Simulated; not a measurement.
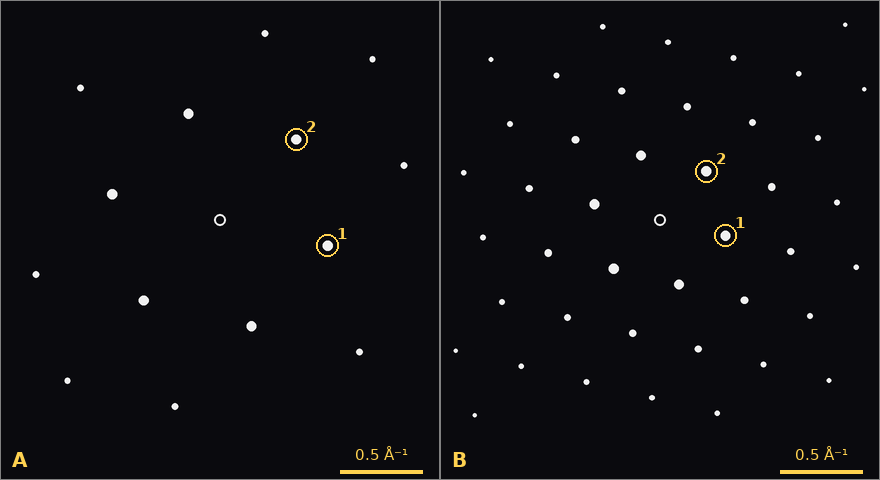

Kinematic electron diffraction patterns (300 kV, B = 0.5 Å², same scale) along [111] of the run's own cell, for the start and the end of one relaxation of K3W2 with the program, DFT PBE, scalar-relativistic, plane waves, PAW. k mesh 12×12×12. The start is a generated model structure, and the relaxation ends in the nearest stationary point of its symmetry, not necessarily the ground state. Spot 1 is 0 -1 1 and spot 2 is 1 -1 0 in both.

Start structure:

```
K W
1.0
     2.42331    1.39910   11.23328
    -2.42331    1.39910   11.23328
     0.00000   -2.79820   11.23328
K W
3 2
Cartesian
  0.0000 0.0000 0.0000
  0.0000 0.0000 7.0601
  0.0000 0.0000 26.6397
  0.0000 0.0000 13.4799
  0.0000 0.0000 20.2199
```

### Which pattern belongs to the start structure, and which to the relaxed one?

B is the start: its cell gives d(1) = 2.423 Å, d(2) = 2.423 Å and an angle of 60.0°. A is the relaxed structure, with d(1) = 1.470 Å (-39.3 %), d(2) = 1.470 Å (-39.3 %) and 60.0°.

### What did the relaxation do to the structure and the energy?

The volume changed by -45.6 % to 24.88 Å³ an atom; with the mean shift removed, the atoms moved by up to 0.18 Å relative to the cell; the space group stayed R-3m (No. 166); the free energy fell by 1700 meV an atom. Relaxed cell: a = 16.708 Å, b = 16.708 Å, c = 16.708 Å, α = 10.09°, β = 10.09°, γ = 10.09°.

The PBE cell relaxation behind this (5 atoms in its input) took 32 min of wall time on one thread of Arm Neoverse V1, with a peak memory of 1.3 GiB. The command was `dft run input.yaml --threads 1 --pin off --max-ram 2560MiB --backend cpu --events-out ev --progress --plain --runs-dir out`. The host was shared with other jobs. The program was a development build.
